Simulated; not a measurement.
# FeOsC4N4: a trial structure relaxed, part 2 of 4

Aim: relax a trial structure of FeOsC4N4 and see where it ends.

DFT PBE, scalar-relativistic, plane waves, PAW.

## (3) Coarse relaxation

input.yaml

```yaml
crystal:
  lattice:
    - [5.88435394, 0.0, 0.0]
    - [0.0, 5.88435394, 0.0]
    - [0.0, 0.0, 5.88435394]
  atoms:
    - { symbol: Fe, position: [0.5, 0.5, 0.5], spin: 4.0 }
    - { symbol: Os, position: [0.0, 0.0, 0.0], spin: 1.0 }
    - { symbol: C, position: [0.18602826, 0.18602826, 0.18602826] }
    - { symbol: C, position: [0.18602826, 0.81397174, 0.81397174] }
    - { symbol: C, position: [0.81397174, 0.18602826, 0.81397174] }
    - { symbol: C, position: [0.81397174, 0.81397174, 0.18602826] }
    - { symbol: "N", position: [0.30082418, 0.30082418, 0.30082418] }
    - { symbol: "N", position: [0.30082418, 0.69917582, 0.69917582] }
    - { symbol: "N", position: [0.69917582, 0.30082418, 0.69917582] }
    - { symbol: "N", position: [0.69917582, 0.69917582, 0.30082418] }
basis:
  ecutwfc: 420
kpoints:
  mp_grid: { grid: [4, 4, 4] }
hamiltonian:
  xc: pbe
scf:
  occupations: { method: gaussian, width: 0.1 }
  lower_state_search: "off"
output:
  forces: true
  stress: true
  eigenvalues: true
  populations: true
magnetization:
  spin_polarized: true
relax:
  adjacent_minimum: "off"
  f_tol: 0.04
  max_steps: 70
  cell: { stress_tol: 0.4 }
```

Started as:

```sh
dft run input.yaml --threads 1 --pin off --max-ram 2560MiB --backend cpu --events-out ev --progress --plain --runs-dir out
```

Standard output:

```text
Warning: RAYON_NUM_THREADS=1 ignored (pool sized by the plan → 1); use --threads N
Engine: dft, x86_64-unknown-linux-gnu
Pseudopotentials: kind: paw
Pseudopotential: Fe, paw, valence charge 16, recommended cutoff 420 eV (normal), Fe.paw
Pseudopotential: Os, paw, valence charge 16, recommended cutoff 420 eV (normal), Os.paw
Pseudopotential: C, paw, valence charge 4, recommended cutoff 420 eV (normal), C.paw
Pseudopotential: N, paw, valence charge 5, recommended cutoff 420 eV (normal), N.paw
Functional definition: PBE
  parameter kappa = 0.804
  parameter beta = 0.06672455060314922
  exchange = pbe_x(kappa = kappa, mu = beta*pi^2/3)
  correlation = pbe_c(beta = beta)
Crystal: 10 atoms, lattice volume = 203.749 Å³
Basis set: ecut = 420 eV, 3911 PW (Γ), exchange–correlation on 80×80×80 points (8 copies of the dense FFT grid, shifted against one another)
Bands: 47, of which v1, the nominal top of the filled ones, is band 34 counted from 1 (33 counted from 0)
Symmetry: 24 space group operations
Space group: P-43m (ITA 215), of the structure as read, at distance tolerance 5.9e-5 Å
Magnetic group: BNS 215.70 (UNI 1572), of the structure as read, at distance tolerance 5.9e-5 Å
k-points: 10 of 64 (time reversal used)
Non-local potential: Fe, projectors of the file, l = 0: 3, l = 1: 2, l = 2: 3, l = 3: 1
Non-local potential: Os, projectors of the file, l = 0: 3, l = 1: 2, l = 2: 2, l = 3: 1
Non-local potential: C, projectors of the file, l = 0: 2, l = 1: 2, l = 2: 1
Non-local potential: N, projectors of the file, l = 0: 2, l = 1: 2, l = 2: 1
PAW form: soft (Blöchl's): semilocal exchange-correlation on the pseudo side does not see the compensation charge
PAW one-centre angular grid: Fe, 590 points (default); XC on 64 Gauss nodes
PAW one-centre angular grid: Os, 590 points (default); XC on 64 Gauss nodes
PAW one-centre angular grid: C, 110 points (default); XC on 64 Gauss nodes
PAW one-centre angular grid: N, 110 points (default); XC on 64 Gauss nodes
Initial density: superposition of atomic densities (chi_scale 0.1, normalization cell, long waves kept (reshape's long-wave potential 0.02 eV rms))
Starting moments: Σ|m| = 5 μB on 2 of 10 sites
Initial wavefunctions: pseudopotential atomic-orbital guess
Functional: x = pbe(κ = 0.804, μ = 0.2195149727645171), c = pbe(β = 0.06672455060314922)
SCF iter   1: F=—  HF=-18409.100656 eV  |F-HF|=—  |Δ(HF+E_count)|=         —  Δρ=1.92e-1 (↑5.21e-2 ↓1.92e-1)  dr2=1.31e2  dr2_m=1.27e1  M=2.000 μB ∫|m|=2.244 μB  β_m=0.30  ethr=3.10e-3  ⟨swp⟩=5.9  Hψ=3670  notcnv=0  defer=9
preconditioner: auto → Resta (q_TF=auto, 2.272 Å⁻¹)  ε∞=3.8  [insulator: Δε(μ)=0.151 eV  Ē_g=11.234 eV  σ=0.100 eV  W_gap=0.67  n_scr=32 (ndim 8)  ℏωp=18.8 eV  f_vac=0.216  D(μ)=1.21/eV (n_scr^D=0)  ε∞_Penn≈3.8]
spin=Collinear: Resta preconditioning applied to the charge; magnetization (m = ρ↑ − ρ↓) channel mixes plain (no charge-response kernel on spin).
SCF iter   2: F=—  HF=-18431.717708 eV  |F-HF|=—  |Δ(HF+E_count)|=    2.26e1  Δρ=2.42e-1 (↑2.42e-1 ↓1.19e-1)  dr2=3.69e2  dr2_m=9.01e0  M=1.984 μB ∫|m|=1.995 μB  β_m=0.30  ethr=3.10e-3  ⟨swp⟩=3.8  Hψ=2689  notcnv=0  defer=121
SCF iter   3: F=—  HF=-18400.105404 eV  |F-HF|=—  |Δ(HF+E_count)|=    3.16e1  Δρ=5.38e-2 (↑3.00e-2 ↓5.38e-2)  dr2=6.48e0  dr2_m=2.00e0  M=2.832 μB ∫|m|=3.977 μB  β_m=0.30  ethr=3.10e-3  ⟨swp⟩=3.8  Hψ=2162  notcnv=0  defer=85
SCF iter   4: F=—  HF=-18401.053079 eV  |F-HF|=—  |Δ(HF+E_count)|=   9.48e-1  Δρ=7.87e-2 (↑4.29e-2 ↓7.87e-2)  dr2=4.25e1  dr2_m=8.19e-1  M=2.000 μB ∫|m|=2.258 μB  β_m=0.30  ethr=3.10e-3  ⟨swp⟩=3.0  Hψ=1981  notcnv=0  defer=113
SCF iter   5: F=—  HF=-18399.809814 eV  |F-HF|=—  |Δ(HF+E_count)|=    1.24e0  Δρ=7.79e-2 (↑2.47e-2 ↓7.79e-2)  dr2=2.62e1  dr2_m=1.57e0  M=2.221 μB ∫|m|=4.670 μB  β_m=0.30  ethr=3.10e-3  ⟨swp⟩=3.0  Hψ=1993  notcnv=0  defer=114
SCF iter   6: F=—  HF=-18399.549051 eV  |F-HF|=—  |Δ(HF+E_count)|=   2.61e-1  Δρ=3.66e-2 (↑3.25e-2 ↓3.66e-2)  dr2=1.29e1  dr2_m=1.16e-1  M=2.000 μB ∫|m|=2.982 μB  β_m=0.30  ethr=3.10e-3  ⟨swp⟩=2.9  Hψ=1930  notcnv=0  defer=111
SCF iter   7: F=—  HF=-18399.050707 eV  |F-HF|=—  |Δ(HF+E_count)|=   4.98e-1  Δρ=2.79e-2 (↑2.02e-2 ↓2.79e-2)  dr2=1.92e-1  dr2_m=1.07e0  M=2.081 μB ∫|m|=4.608 μB  β_m=0.30  ethr=3.10e-3  ⟨swp⟩=2.2  Hψ=1191  notcnv=0  defer=115
SCF iter   8: F=—  HF=-18399.171822 eV  |F-HF|=—  |Δ(HF+E_count)|=   1.21e-1  Δρ=2.08e-2 (↑1.75e-2 ↓2.08e-2)  dr2=4.99e-2  dr2_m=6.83e-1  M=2.042 μB ∫|m|=4.778 μB  β_m=1.00  ethr=2.82e-4  ⟨swp⟩=2.1  Hψ=1068  notcnv=0  defer=114
SCF iter   9: F=—  HF=-18399.224760 eV  |F-HF|=—  |Δ(HF+E_count)|=   5.29e-2  Δρ=3.73e-3 (↑3.73e-3 ↓3.46e-3)  dr2=7.54e-3  dr2_m=2.27e-2  M=2.000 μB ∫|m|=5.062 μB  β_m=1.00  ethr=7.34e-5  ⟨swp⟩=2.0  Hψ=1751  notcnv=0  defer=99
SCF iter  10: F=—  HF=-18399.277193 eV  |F-HF|=—  |Δ(HF+E_count)|=   5.24e-2  Δρ=2.49e-3 (↑1.81e-3 ↓2.49e-3)  dr2=4.50e-2  dr2_m=4.73e-4  M=2.000 μB ∫|m|=5.033 μB  β_m=0.30  ethr=1.11e-5  ⟨swp⟩=2.1  Hψ=1493  notcnv=0  defer=99
Mixer restart at iter 10: flushing history
spin-set hold released at iteration 10 (site moments contracting): the magnetisation degrees of freedom join the quasi-Newton model from the next iteration; the mixer history was flushed
SCF iter  11: F=—  HF=-18399.347252 eV  |F-HF|=—  |Δ(HF+E_count)|=   7.01e-2  Δρ=1.35e-2 (↑7.49e-4 ↓1.35e-2)  dr2=5.90e-1  dr2_m=7.94e-2  M=2.000 μB ∫|m|=5.530 μB  β_m=0.36  ethr=1.11e-5  ⟨swp⟩=2.0  Hψ=1581  notcnv=0  defer=99  recentre
SCF iter  12: F=—  HF=-18399.344352 eV  |F-HF|=—  |Δ(HF+E_count)|=   2.90e-3  Δρ=2.48e-3 (↑2.48e-3 ↓2.29e-3)  dr2=5.37e-2  dr2_m=3.02e-4  M=2.000 μB ∫|m|=5.086 μB  β_m=0.19  ethr=1.11e-5  ⟨swp⟩=2.0  Hψ=1765  notcnv=0  defer=104
SCF iter  13: F=—  HF=-18399.369947 eV  |F-HF|=—  |Δ(HF+E_count)|=   2.56e-2  Δρ=2.73e-3 (↑1.49e-3 ↓2.73e-3)  dr2=8.49e-3  dr2_m=8.12e-3  M=2.000 μB ∫|m|=5.286 μB  β_m=0.53  ethr=1.11e-5  ⟨swp⟩=2.0  Hψ=1269  notcnv=0  defer=107
SCF iter  14: F=—  HF=-18399.383813 eV  |F-HF|=—  |Δ(HF+E_count)|=   1.39e-2  Δρ=1.51e-3 (↑4.49e-4 ↓1.51e-3)  dr2=5.52e-3  dr2_m=1.21e-3  M=2.000 μB ∫|m|=5.353 μB  β_m=0.45  ethr=1.11e-5  ⟨swp⟩=2.0  Hψ=1533  notcnv=0  defer=107
SCF iter  15: F=—  HF=-18399.383435 eV  |F-HF|=—  |Δ(HF+E_count)|=   3.79e-4  Δρ=2.07e-4 (↑6.60e-5 ↓2.07e-4)  dr2=1.20e-4  dr2_m=1.68e-5  M=2.000 μB ∫|m|=5.323 μB  β_m=0.48  ethr=8.12e-6  ⟨swp⟩=2.0  Hψ=1114  notcnv=0  defer=107
SCF iter  16: F=—  HF=-18399.383433 eV  |F-HF|=—  |Δ(HF+E_count)|=   2.08e-6  Δρ=6.02e-5 (↑3.59e-5 ↓6.02e-5)  dr2=1.16e-5  dr2_m=1.65e-6  M=2.000 μB ∫|m|=5.327 μB  β_m=0.67  ethr=1.76e-7  ⟨swp⟩=1.9  Hψ=1054  notcnv=0  defer=107
SCF iter  17: F=—  HF=-18399.383495 eV  |F-HF|=—  |Δ(HF+E_count)|=   6.25e-5  Δρ=3.67e-5 (↑1.80e-5 ↓3.67e-5)  dr2=8.21e-6  dr2_m=6.40e-7  M=2.000 μB ∫|m|=5.329 μB  β_m=0.69  ethr=1.71e-8  ⟨swp⟩=2.0  Hψ=1284  notcnv=0  defer=107
SCF iter  18: F=—  HF=-18399.383496 eV  |F-HF|=—  |Δ(HF+E_count)|=   1.21e-6  Δρ=3.71e-5 (↑1.20e-5 ↓3.71e-5)  dr2=6.86e-6  dr2_m=3.49e-7  M=2.000 μB ∫|m|=5.330 μB  β_m=0.69  ethr=1.21e-8  ⟨swp⟩=2.1  Hψ=1224  notcnv=0  defer=107
SCF iter  19: F=—  HF=-18399.383496 eV  |F-HF|=—  |Δ(HF+E_count)|=   1.88e-7  Δρ=1.30e-5 (↑5.15e-6 ↓1.30e-5)  dr2=8.53e-7  dr2_m=3.72e-8  M=2.000 μB ∫|m|=5.329 μB  β_m=0.71  ethr=1.01e-8  ⟨swp⟩=1.0  Hψ=813  notcnv=0  defer=107
SCF iter  20: F=—  HF=-18399.383496 eV  |F-HF|=—  |Δ(HF+E_count)|=   1.93e-8  Δρ=9.62e-6 (↑1.45e-6 ↓9.62e-6)  dr2=3.41e-7  dr2_m=3.27e-8  M=2.000 μB ∫|m|=5.328 μB  β_m=0.63  ethr=1.26e-9  ⟨swp⟩=1.4  Hψ=942  notcnv=0  defer=107
iter 21 did not close the SCF: its close was put off until two iterations running show no level that it waits for move by more than its bar (scf_convergence_deferred on its scf_iter line)
SCF iter  21: F=-18399.383496 eV  HF=-18399.383496 eV  |F-HF|=3.53e-10  |Δ(HF+E_count)|=   1.18e-8  Δρ=9.88e-7 (↑4.58e-7 ↓9.88e-7)  dr2=4.37e-9  dr2_m=2.46e-10  M=2.000 μB ∫|m|=5.329 μB  β_m=0.70  ethr=1.47e-10  ⟨swp⟩=9.9  Hψ=4019  notcnv=0
iter 22 did not close the SCF: its close was put off until two iterations running show no level that it waits for move by more than its bar (scf_convergence_deferred on its scf_iter line)
SCF iter  22: F=-18399.383496 eV  HF=-18399.383496 eV  |F-HF|=1.81e-9  |Δ(HF+E_count)|=   1.91e-9  Δρ=8.12e-7 (↑2.38e-7 ↓8.12e-7)  dr2=2.56e-9  dr2_m=2.51e-10  M=2.000 μB ∫|m|=5.329 μB  β_m=0.71  ethr=6.43e-12  ⟨swp⟩=1.1  Hψ=2286  notcnv=0
SCF iter  23: F=-18399.383496 eV  HF=-18399.383496 eV  |F-HF|=5.49e-10  |Δ(HF+E_count)|=  2.91e-10  Δρ=5.27e-7 (↑6.45e-8 ↓5.27e-7)  dr2=7.69e-10  dr2_m=1.29e-10  M=2.000 μB ∫|m|=5.329 μB  ethr=3.76e-12  ⟨swp⟩=1.1  Hψ=1835  notcnv=0
SCF 1 converged in 23 iterations: F = -18399.383496 eV  dr2 = 7.69e-10
relax step   1: F+E_penalty+E_count = -18399.38349605 eV  Δ(F+E_penalty+E_count) = +0.000e0 eV  max|allowed force component| = 1.737e0 eV/Å  Δτ_max = 0.0000 Å  P = +1.467 GPa  Ω = 203.749 Å³  (23 SCF iters, dr2 threshold 1.00e-7 eV, accepted)
[... 20 lines left out ...]
relax step   2: F+E_penalty+E_count = -18399.78105908 eV  Δ(F+E_penalty+E_count) = -3.976e-1 eV  max|allowed force component| = 5.429e-1 eV/Å  Δτ_max = 0.0594 Å  P = -1.270 GPa  Ω = 201.467 Å³  energy of the carried Pulay correction = +4.213e-3 eV  (11 SCF iters, dr2 threshold 1.00e-6 eV, accepted)
[... 20 lines left out ...]
relax step   3: F+E_penalty+E_count = -18399.90937509 eV  Δ(F+E_penalty+E_count) = -1.283e-1 eV  max|allowed force component| = 2.184e-1 eV/Å  Δτ_max = 0.0574 Å  P = +0.377 GPa  Ω = 191.862 Å³  energy of the carried Pulay correction = +2.247e-2 eV  (12 SCF iters, dr2 threshold 1.00e-6 eV, accepted)
[... 16 lines left out ...]
relax step   4: F+E_penalty+E_count = -18399.91442858 eV  Δ(F+E_penalty+E_count) = -5.053e-3 eV  max|allowed force component| = 3.354e-2 eV/Å  Δτ_max = 0.0115 Å  P = -0.097 GPa  Ω = 193.440 Å³  energy of the carried Pulay correction = +1.941e-2 eV  (8 SCF iters, dr2 threshold 1.00e-6 eV, accepted)
[... 15 lines left out ...]
relax step   5: F+E_penalty+E_count = -18399.89962780 eV  Δ(F+E_penalty+E_count) = +1.480e-2 eV  max|allowed force component| = 3.422e-2 eV/Å  Δτ_max = 0.0000 Å  P = -0.215 GPa  Ω = 193.440 Å³  stress off target by 2.15e-1 GPa  SCF on the basis re-selected at this cell (its energy is not comparable with the rows above)  (10 SCF iters)
basis re-selected at this cell: Δ(F+E_penalty+E_count) = +1.480e-2 eV, ΔP = -0.118 GPa vs the last step (what re-selecting the basis moved, of the pressure what is left beyond the Pulay correction that the steps carried, after the strain that the cell walked since its last selection, with what the two solves' SCF thresholds leave and, on support functions, any second-order correction that the steps lacked; it is no measure of the basis error at this ecutwfc). This SCF's stress stands 2.15e-1 GPa from its target on what of the cell is left free (relax.cell.stress_tol is 4.00e-1 GPa) and its largest allowed force component is 3.42e-2 eV/Å (relax.f_tol is 4.00e-2 eV/Å): within both
SCF converged after 10 iterations
Magnetization: 2.0000 μB (35.0000 up, 33.0000 down)
Absolute magnetization: 5.0454 μB (∫|ρ↑−ρ↓|, with the PAW one-centre terms)
Spin contamination: 1.4698 ħ² per cell (⟨S²⟩ above its minimum at these occupations)
Per-site moments (μB) at R_I (Å): [(2.9132413649598607, 0.7803396674254365), (-0.29551580721201937, 0.7946474897686836), (0.008324970334731214, 0.4910446648070471), (0.008324970334731277, 0.4910446648070476), (0.008324970334731275, 0.4910446648070476), (0.008324970334731311, 0.4910446648070476), (-0.03255431017187462, 0.4910446648070471), (-0.03255431017187465, 0.4910446648070476), (-0.03255431017187474, 0.4910446648070476), (-0.032554310171874656, 0.4910446648070476)]
Free energy (F): -18399.899628 eV
Harris-Foulkes:  -18399.899628 eV  (|F-HF|=3.64e-11)
Internal energy: -18399.890938 eV  (E = F + TS)
E sigma→0 (E₀):  -18399.895283 eV
Entropy (-TS):   -0.008690 eV (-0.869 meV/atom)
Fermi energy:    2.463863 eV
--- Per-component energies (eV) ---
  E_band       = -1131.534353
  E_kinetic    = 1756.495138
  E_local      = -8779.436591  (includes V_loc(G=0)·N_el)
  E_nonlocal   = 521.349266
  E_hartree    = 3466.850884
  E_xc         = -798.936435
  E_vxc        = -953.895682  (∫ρ·V_xc dr)
  E_paw        = -11284.117649  (= ΣΔE_a)
  E_vpaw       = -609.749853  (= ΣTr[D̂ρ^β])
  E_aug_tail   = 0.001325  (compensation charges beyond the density's cutoff)
  E_ewald      = -3282.096877
  E_smearing   = -0.008690  (= −TS)
  E_closure    = 0.000000  (closes the sum)
  Σ components = -18399.899628   (vs F -18399.899628, Δ=0.00e0)
--- Forces (eV/Å), atoms counted from 1 ---
  atom   1  Fe    -0.00000000     0.00000000    -0.00000000
  atom   2  Os     0.00000000    -0.00000000     0.00000000
  atom   3  C     -0.03421795    -0.03421795    -0.03421795
  atom   4  C     -0.03421795     0.03421795     0.03421795
  atom   5  C      0.03421795    -0.03421795     0.03421795
  atom   6  C      0.03421795     0.03421795    -0.03421795
  atom   7  N      0.02693450     0.02693450     0.02693450
  atom   8  N      0.02693450    -0.02693450    -0.02693450
  atom   9  N     -0.02693450     0.02693450    -0.02693450
  atom  10  N     -0.02693450    -0.02693450     0.02693450
  max |Σ_I F_I| component: 5.90e-17 eV/Å
--- Stress (GPa, compression-positive) ---
       -0.214985       0.000000      -0.000000
        0.000000      -0.214985       0.000000
       -0.000000       0.000000      -0.214985
  P = ⅓ Tr σ = -0.2150 GPa (-2.150 kbar)
--- Band table (eV; the first three rows and the last of 20) ---
  k-point 0 ↑: bands = ["-87.1892", "-83.8480", "-53.2098", "-53.2098", "-53.2098", "-43.3192", "-43.3192", "-43.3192", "-15.5760", "-15.4078", "-15.4078", "-15.4078", "-6.7457", "-5.7292", "-5.7292", "-5.7292", "-4.5553", "-3.7262", "-3.7262", "-3.7262", "-2.9268", "-2.9268", "-1.9112", "-1.9112", "-1.9112", "-1.3767", "-1.3767", "-1.3767", "-0.7417", "-0.7417", "0.8592", "0.8592", "0.8592", "1.4240", "1.4240", "2.7660", "2.7660", "2.7660", "7.0726", "7.0726", "7.0726", "7.3863", "7.9163", "7.9163", "7.9163", "8.0143", "8.0143"]
[... 3 lines left out ...]
--- Relaxed structure (4 steps of the walk, 4 accepted, 1 SCFs on fresh bases) ---
  F+E_penalty+E_count = -18399.89962780 eV   max|allowed force component| = 3.422e-2 eV/Å   (the final SCF, on the basis selected at the relaxed cell)
  cell:  # Å, volume = 193.4404 Å³
    - [5.783389229511307, 7.703719777548943e-34, 2.182720603638867e-33]
    - [6.419766481290786e-34, 5.783389229511307, -4.49383653690355e-33]
    - [2.182720603638867e-33, -4.49383653690355e-33, 5.783389229511307]
  atoms:
    - { symbol: Fe, position: [0.5, 0.5, 0.5] }
    - { symbol: Os, position: [-2.2110203095339354e-19, 1.9162176015960823e-19, 1.0318094777825042e-19] }
    - { symbol: C, position: [0.1923125000560215, 0.1923125000560215, 0.1923125000560215] }
    - { symbol: C, position: [0.1923125000560215, 0.8076874999439784, 0.8076874999439784] }
    - { symbol: C, position: [0.8076874999439784, 0.1923125000560215, 0.8076874999439784] }
    - { symbol: C, position: [0.8076874999439784, 0.8076874999439784, 0.1923125000560215] }
    - { symbol: N, position: [0.3111501335275667, 0.3111501335275667, 0.3111501335275667] }
    - { symbol: N, position: [0.3111501335275667, 0.6888498664724331, 0.6888498664724331] }
    - { symbol: N, position: [0.6888498664724331, 0.3111501335275667, 0.6888498664724331] }
    - { symbol: N, position: [0.6888498664724331, 0.6888498664724331, 0.3111501335275667] }
--- Löwdin populations: 10 sites ---
  site symbol       q [e]    m [muB]
     0     Fe     14.8256     3.1914
     1     Os     14.9738    -0.6039
     2      C      4.1004    -0.0815
     3      C      4.1004    -0.0815
     4      C      4.1004    -0.0815
     5      C      4.1004    -0.0815
     6      N      5.2944    -0.0533
     7      N      5.2944    -0.0533
     8      N      5.2944    -0.0533
     9      N      5.2944    -0.0533
  spilling = 0.009137 (of n_electrons = 68.000000)
```

Wall time 57 s (1 thread of Intel Xeon 6975P-C (Granite Rapids), shared host); peak memory 0.56 GiB.

Relaxation path:

| step | energy from step 1 (eV/cell) | largest force component (eV/Å) | pressure (GPa) | volume (Å³) |
| --- | --- | --- | --- | --- |
| 1 | 0.0000 | 1.7369 | 1.47 | 203.75 |
| 2 | -0.3976 | 0.5429 | -1.27 | 201.47 |
| 3 | -0.5259 | 0.2184 | 0.38 | 191.86 |
| 4 | -0.5309 | 0.0335 | -0.10 | 193.44 |
| 5 | -0.5161 | 0.0342 | -0.21 | 193.44 |

Step 1 is the start. Step 5 repeats the geometry before it on a plane-wave basis chosen anew for that cell, so its energy need not be comparable with the rows above.

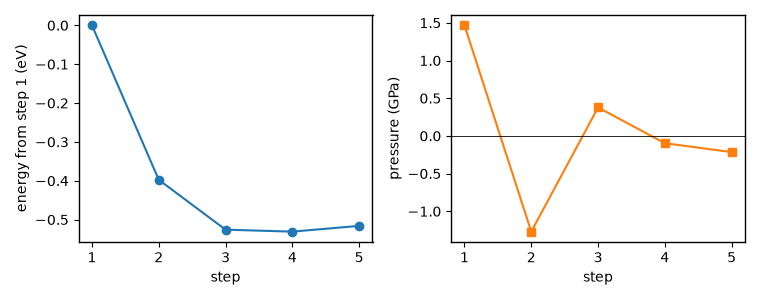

Energy and pressure along the relaxation.

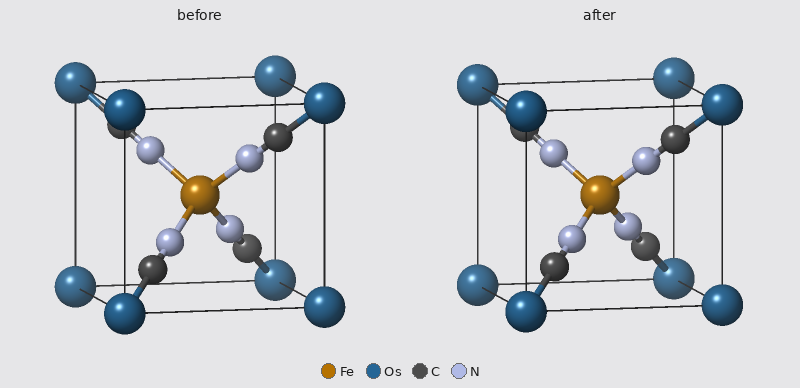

The structure before (left) and after (right) the relaxation, drawn at the same scale.

|  | before | after | change |
| --- | --- | --- | --- |
| a (Å) | 5.884 | 5.783 | -1.7 % |
| b (Å) | 5.884 | 5.783 | -1.7 % |
| c (Å) | 5.884 | 5.783 | -1.7 % |
| volume (Å³/atom) | 20.37 | 19.34 | -5.1 % |
| shortest distance (Å) | 1.170 | 1.190 | +1.7 % |
| space group (0.01 Å) | P-43m | P-43m | same |

The run keeps the 24 symmetry operations of the start, so it could not have lowered the symmetry.

Per atom:

| atom | moment in the atom's sphere (μB) | Löwdin electrons |
| --- | --- | --- |
| Fe1 | 2.91 | 14.83 |
| Os2 | -0.30 | 14.97 |
| C3 | 0.01 | 4.10 |
| C4 | 0.01 | 4.10 |
| C5 | 0.01 | 4.10 |
| C6 | 0.01 | 4.10 |
| N7 | -0.03 | 5.29 |
| N8 | -0.03 | 5.29 |
| N9 | -0.03 | 5.29 |
| N10 | -0.03 | 5.29 |

The Löwdin counts miss 0.62 of the 68 electrons, which the atomic orbitals do not span, so they are no charges.

(Continued in part 3 of 4.)
